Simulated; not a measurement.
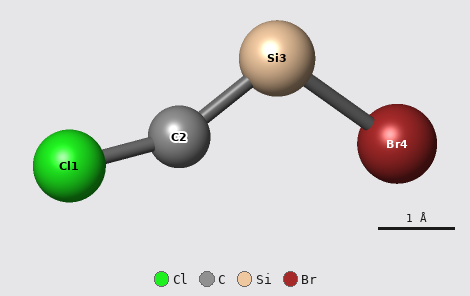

Fig. 1: The structure as given in the input (ball-and-stick view, seen at a tilt; atoms are numbered from 1 in the order of the input). Bond lengths as drawn: Br–Si 2.23 Å, C–Cl 1.62 Å and C–Si 1.70 Å.

# What a change does: single-point calculation on CBrClSi

System: CBrClSi, SMILES ClC#[Si]Br.
Method of run A: RKS PBE-D4/def2-TZVPP.

The geometry comes from this level: PBE0-D4/def2-TZVP. Text and figures count atoms from 1; the logs count them from 0 in places.

**Input, run A**
```yaml
crystal:
  periodic: [false, false, false]
  atoms:
    - {symbol: Cl, position_ang: [1.616507, -1.028450, 1.400479]}
    - {symbol: C, position_ang: [0.523471, -0.301034, 0.453025]}
    - {symbol: Si, position_ang: [-0.253411, 1.033121, -0.259620]}
    - {symbol: Br, position_ang: [-1.886568, 0.296364, -1.593884]}
basis:
  gaussian: {orbitals: def2-TZVPP}
hamiltonian: {xc: pbe, dispersion: d4}
```

Launched with:
```bash
dft run in.yaml --threads 2 --pin off --events-out ev --progress --plain --max-ram 4352MiB
```

Hardware: 2 threads of Arm Neoverse V2, 23 GiB of memory available, shared host.

**Output (run A)**
```
Functional definition: PBE
  parameter kappa = 0.804
  parameter beta = 0.06672455060314922
  exchange = pbe_x(kappa = kappa, mu = beta*pi^2/3)
  correlation = pbe_c(beta = beta)
1138 factors; their error is unknown
mean field evaluation 1: about -91448.5824 eV, gradient 7.2e1 eV
mean field evaluation 2: about -91380.6530 eV, gradient 1.4e2 eV
mean field evaluation 4: about -91452.7039 eV, gradient 4.8e1 eV
mean field evaluation 8: about -91461.3590 eV, gradient 5.5e-1 eV
mean field evaluation 16: about -91461.3144 eV, gradient 1.5e-4 eV
mean field -91461.31444568 eV, -3361.1413111733 hartree, gradient 6.2e-5 eV, S^2 0.000000; 0 other end points of the search recorded, 0 dependent functions left out
reference -91461.31447845 eV, -3361.1413123776 hartree; 36, 36 occupied and 127, 127 virtual orbitals, 1138 factors
Total energy: -91461.45834508 eV, -3361.1465993785 hartree
```

The input of run B differs as follows (lines with − go, lines with + come):
```diff
-    - {symbol: Cl, position_ang: [1.616507, -1.028450, 1.400479]}
-    - {symbol: C, position_ang: [0.523471, -0.301034, 0.453025]}
-    - {symbol: Si, position_ang: [-0.253411, 1.033121, -0.259620]}
-    - {symbol: Br, position_ang: [-1.886568, 0.296364, -1.593884]}
+    - {symbol: Cl, position_ang: [0.819258, -0.046912, 0.688184]}
+    - {symbol: C, position_ang: [1.455364, -1.448212, 1.285104]}
+    - {symbol: Si, position_ang: [-0.456765, 1.456016, -0.448939]}
+    - {symbol: Br, position_ang: [-1.817857, 0.039109, -1.524351]}
```

How does run B compare with run A?

With the same method and basis, run B lies 77.0 kcal/mol higher. On the same kind of shared host run B took about 2.7 times as long.

**Output (run B)**
```
Functional definition: PBE
  parameter kappa = 0.804
  parameter beta = 0.06672455060314922
  exchange = pbe_x(kappa = kappa, mu = beta*pi^2/3)
  correlation = pbe_c(beta = beta)
1138 factors; their error is unknown
mean field evaluation 1: about -91449.4668 eV, gradient 5.4e1 eV
mean field evaluation 2: about -91334.9991 eV, gradient 1.4e2 eV
mean field evaluation 4: about -91445.6196 eV, gradient 5.4e1 eV
mean field evaluation 8: about -91457.8306 eV, gradient 7.1e0 eV
mean field evaluation 16: about -91458.0191 eV, gradient 8.1e-2 eV
mean field evaluation 32: about -91457.9592 eV, gradient 1.8e0 eV
mean field -91457.97244765 eV, -3361.0184950109 hartree, gradient 1.1e-5 eV, S^2 0.000000; 4 other end points of the search recorded, 0 dependent functions left out
reference -91457.97248356 eV, -3361.0184963304 hartree; 36, 36 occupied and 127, 127 virtual orbitals, 1138 factors
Total energy: -91458.11921745 eV, -3361.0238887014 hartree
```

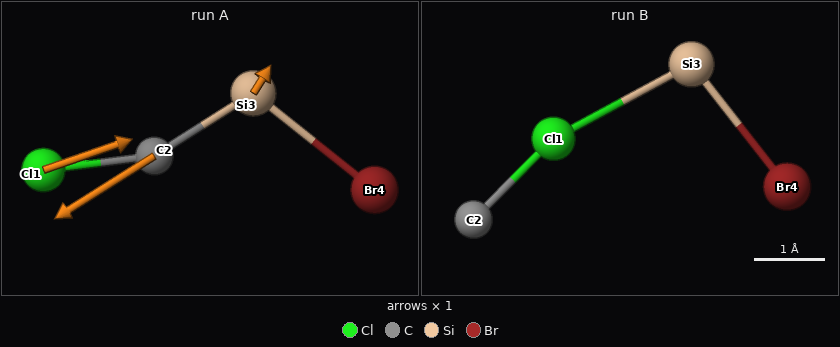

Fig. 2: The two input geometries at one scale (ball-and-stick view, seen on its broad side). The orange arrows on the first give the shifts of the atoms after the best rigid fit, at true length. C2 moves most after the best rigid fit: 1.73 Å. Largest moves by element: C 1.73 Å, Cl 1.38 Å, Si 0.50 Å, Br 0.12 Å. Among the contacts that change: C2–Si3 1.700 → 3.886 Å, Cl1–Si3 3.241 → 2.276 Å, Cl1–C2 1.619 → 1.651 Å, Si3–Br4 2.234 → 2.240 Å.

**The two runs side by side**

```csv
quantity,run A,run B
outcome,converged,converged
total energy (hartree),−3361.146599,−3361.023889
basis functions,163,163
wall time (shared host),2.1 s,5.5 s
```
